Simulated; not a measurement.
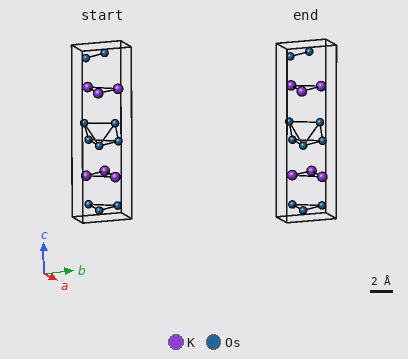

The structure of a crystal of KOs$_{2}$ (a generated structure, set up in P1) (coarse preliminary run) before (left) and after (right) a relaxation, at one scale.

Style: ball-and-stick. Shown: the cell of the calculation, slightly off an axis.

Method: DFT PBE, scalar-relativistic, plane waves, PAW.

The input:
```yaml
crystal:
  lattice:
    - [1.4626849281, -2.4628010557, 0.0149009238]
    - [-4.2000037037, -2.3542297137, -0.0102663652]
    - [-0.0728337358, 0.057537812, -16.031515377]
  atoms:
    - { symbol: K, position: [0.481839604, 0.8390928791, 0.7416153025] }
    - { symbol: K, position: [-0.0071668369, 0.3263024677, 0.7468016865] }
    - { symbol: K, position: [1.0073026379, 0.6647336213, 0.2518100098] }
    - { symbol: K, position: [0.5151405791, 0.1782802259, 0.2536809081] }
    - { symbol: Os, position: [0.5077157122, 0.8384371263, 0.4379514532] }
    - { symbol: Os, position: [0.0124189392, 0.3361534814, 0.4411627065] }
    - { symbol: Os, position: [1.0246621873, 0.6646223649, 0.9377871579] }
    - { symbol: Os, position: [0.5239996433, 0.1789472149, 0.9383996303] }
    - { symbol: Os, position: [0.4798951529, 0.8216110898, 0.0629111171] }
    - { symbol: Os, position: [-0.0101345083, 0.3377319858, 0.0644966606] }
    - { symbol: Os, position: [0.9646192675, 0.6722647946, 0.5629409402] }
    - { symbol: Os, position: [0.499707622, 0.1418227483, 0.5604424271] }
basis:
  ecutwfc: 420
kpoints:
  mp_grid: { grid: [8, 4, 2] }
hamiltonian:
  xc: pbe
scf:
  occupations: { method: gaussian, width: 0.2 }
  lower_state_search: "off"
output:
  forces: true
  stress: true
  eigenvalues: true
relax:
  adjacent_minimum: "off"
  f_tol: 0.025
  max_steps: 60
  cell: { stress_tol: 0.25 }
```

Run as
```bash
dft run input.yaml --threads 1 --pin off --max-ram 2048MiB --backend cpu --events-out ev --progress --plain --runs-dir out
```

> Summarise the run.

The run was cut off at its time limit before the relaxation converged, so the last structure is only a point on the way. After 2 geometry steps the energy has fallen by 45.3 meV per atom. The largest force component goes from 1.8 to 0.27 eV/Å. Pressure: 2.07 GPa at the start and −0.06 GPa at the end. K3 moves most relative to the cell: 0.26 Å roughly along [−1 3 0]. By element the largest moves are K 0.26 Å, Os 0.09 Å. The drawn cell changes as follows: a 2.864 → 2.813 Å (−1.8 %), b 4.815 → 4.821 Å (+0.1 %), c 16.032 → 16.195 Å (+1.0 %), α 89.8° → 89.5°, β 90.6° → 89.9°, γ 91.4° → 90.0°; the volume changes by −0.6 %. Near-neighbour distances that change, for instance: K1–Os12 3.244 → 3.471 Å, K1–Os7 3.599 → 3.401 Å, K3–Os6 3.417 → 3.586 Å, K1–Os7 (another image) 3.510 → 3.360 Å. Among the angles between lasting bonds that change: K1–K2–K1 175.8° → 179.1°, K1–K2–K1 176.6° → 179.3°, K4–K3–K4 62.9° → 60.6°. The space group stays P1 (No. 1). Cost: 6 min on 1 thread of Arm Neoverse V1, with other jobs on the host, peak memory 0.78 GiB.
